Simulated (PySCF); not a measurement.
Input file:

```
{"job": {"kind": "uv", "xc": "PBE0", "basis": "def2-SVPD", "nstates": 8, "ntriplets": 3}, "charge": 0, "multiplicity": 1}
B      1.447356    -1.125582    -1.400096
Si    -0.084241    -0.604161    -0.310170
B     -1.193863    -1.837671     0.715722
C     -1.100652     0.898738    -1.072591
O     -0.573668     1.818951    -0.107617
C      0.250056     1.038011     0.659770
C      0.962255     1.461364     1.692343
H      1.390493    -1.178220    -2.566929
H      2.469274    -1.397574    -0.901426
H     -2.258319    -2.162304     0.356783
H     -0.812943    -2.282356     1.727612
H     -2.190546     0.874388    -0.994124
H     -0.840368     1.238084    -2.078386
H      1.584419     0.777688     2.239565
H      0.946334     2.488633     2.017632
```

Launched as:

```sh
OMP_NUM_THREADS=1 python probes_run.py task.json out
```

Geometry: GFN2-xTB.

Level of theory: PBE0/def2-SVPD, SCF density, gas phase (PySCF).

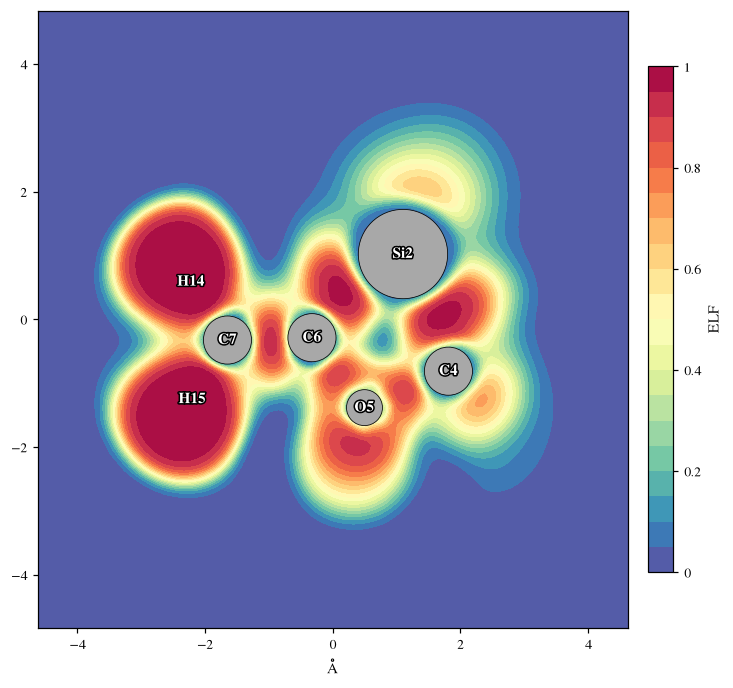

C$_{3}$H$_{8}$B$_{2}$OSi (SMILES B[Si]1(B)COC1=C). Electron localisation function on the plane of atoms H14, C7 and H15. Grey discs cover the atomic cores.

Question: What do the fields say about this system?

Answer:
- The plane passes through Si, C, O and H nuclei.
- C–C (1.32 Å): the ELF peaks at about 0.95 between the atoms: a short, multiple covalent bond.
- C–O (1.37 Å): the ELF peaks at about 0.90 between the atoms; a shared but strongly polarised pair.
- C–Si (1.94 Å): the ELF peaks at about 0.95 between the atoms; a covalent bond.
- C–H (1.07 Å): the ELF climbs to about 1 towards the hydrogen, as it does in any bond to H; an ordinary covalent bond to hydrogen.
- C–O (1.43 Å): the ELF peaks at about 0.90 between the atoms (a polar covalent bond).
- The ELF also peaks beside O5, away from the bonds: lone-pair regions.

Timing: the TDDFT PBE0/def2-SVPD run behind this (15 atoms in its input) took 66 s of wall time on one thread of Arm Neoverse N1, with a peak memory of 0.83 GiB. The host was shared with other jobs, which can slow a run.
